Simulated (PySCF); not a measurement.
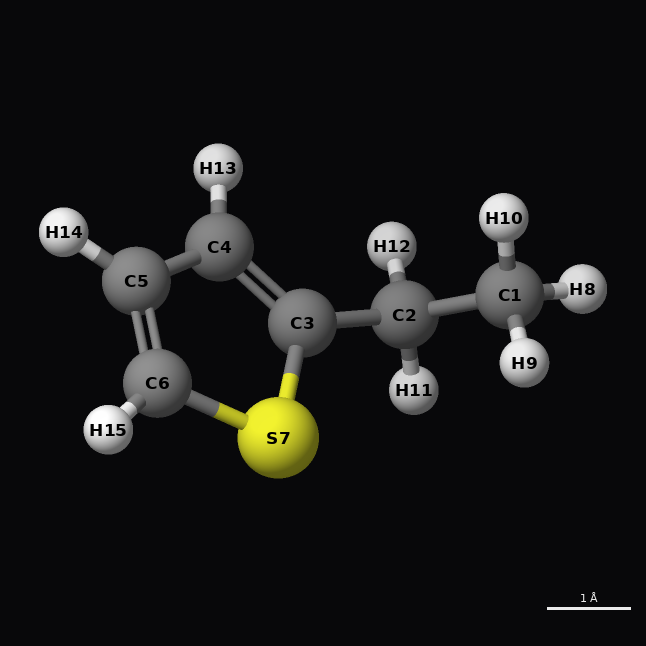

Orthographic view with a scale bar. Computed geometry: PBE0-D3(BJ)/def2-SVP optimisation. No frequency run is at hand to confirm it as a minimum.

Give an XYZ file in the frame of the picture: x to the right, y up, z towards the viewer, origin at the mean of the atomic positions.

```xyz
15
C6H8S
C    2.28   0.16  -0.29
C    1.01  -0.08  -1.09
C   -0.22  -0.18  -0.25
C   -1.23   0.74  -0.09
C   -2.23   0.32   0.83
C   -1.98  -0.91   1.36
S   -0.52  -1.57   0.74
H    3.16   0.23  -0.95
H    2.46  -0.66   0.43
H    2.21   1.09   0.29
H    1.12  -0.99  -1.70
H    0.86   0.74  -1.81
H   -1.24   1.69  -0.63
H   -3.11   0.92   1.08
H   -2.57  -1.47   2.08
```

Timing: the PBE0-D3(BJ)/def2-SVP geometry optimisation behind this (15 atoms in its input) needed 49 s of wall time on one thread of Intel Xeon Platinum 8375C, with a peak memory of 0.62 GiB. The host was shared, so the time is rough.
